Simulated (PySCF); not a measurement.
## Electronic structure of C$_{2}$H$_{12}$NSi$_{3}$ (SMILES CN[SiH2][SiH]C[SiH3]) (doublet) in real space

```xyz
18

C    -3.1960   -0.4843    0.4637
N    -2.3341    0.6640    0.3620
Si   -0.8973    0.6789   -0.5931
Si    0.4212   -0.9386    0.3313
C     2.2594   -0.8748   -0.1987
Si    3.1459    0.7598    0.1722
H    -3.7994   -0.4262    1.3725
H    -3.8754   -0.5849   -0.3926
H    -2.5804   -1.3812    0.5146
H    -2.8649    1.5205    0.3941
H    -0.3806    2.0363   -0.3746
H    -1.1939    0.6030   -2.0483
H     0.0370   -2.3648    0.1683
H     2.7990   -1.6914    0.2814
H     2.3147   -1.0695   -1.2721
H     3.1018    1.0183    1.6131
H     4.5480    0.6896   -0.2557
H     2.4865    1.8514   -0.5497
```

Geometry: GFN2-xTB.

These are results of UKS B3LYP, pcH-1 on C H N Si, non-relativistic, mean-field spin-orbit, GIAO in PySCF 2.14.0, density-fitted response routines, not measurements.

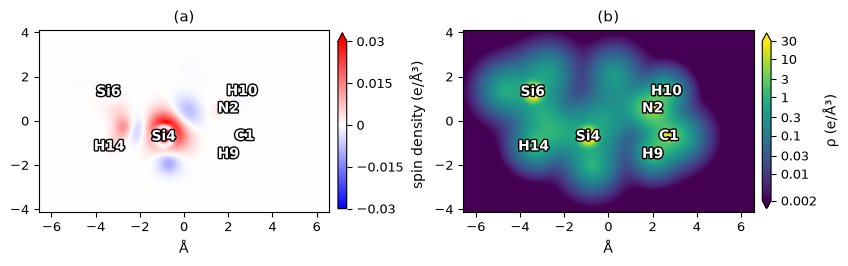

Figure 1. (a) spin density; (b) electron density on the plane of atoms N2, C1 and H9.

**Interpret the plot.**

- The plane passes through C, N, Si and H nuclei.
- C–N (1.44 Å): ρ is about 1.9 e/Å³ halfway.
- N–H (1.01 Å): the density is about 2.8 e/Å³ at the midpoint.
- C–H (1.09 Å): the density is about 2 e/Å³ at the midpoint.
- The unpaired spin (1 electron) lies mostly on Si4 (about 0.7) and Si3 (about 0.1), in electrons by Hirshfeld's partition.

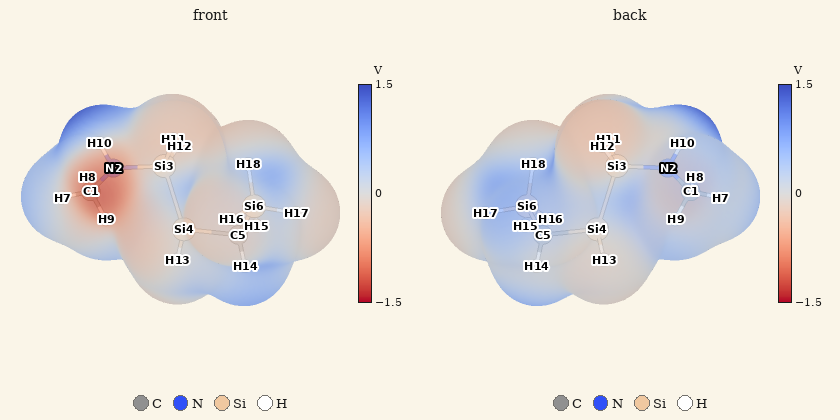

Figure 2. The molecular electrostatic potential painted on the density surface at 0.001 e/bohr³, seen from the front and from behind; the colour scale runs from red (negative) to blue (positive).

**Which sites attract a positive test charge, and which a negative one?**

A positive charge is drawn to the negative regions and a negative charge to the positive ones. The most negative region (about −1.0 V) lies over N2, the most positive (about +1.2 V) over H10. N2 is a likely acceptor of a hydrogen bond.

Timing: the PySCF run behind this (18 atoms in its input) needed 91 s (wall time) on one thread of Arm Neoverse V2, with a peak memory of 1 GiB. The host was shared with other jobs.
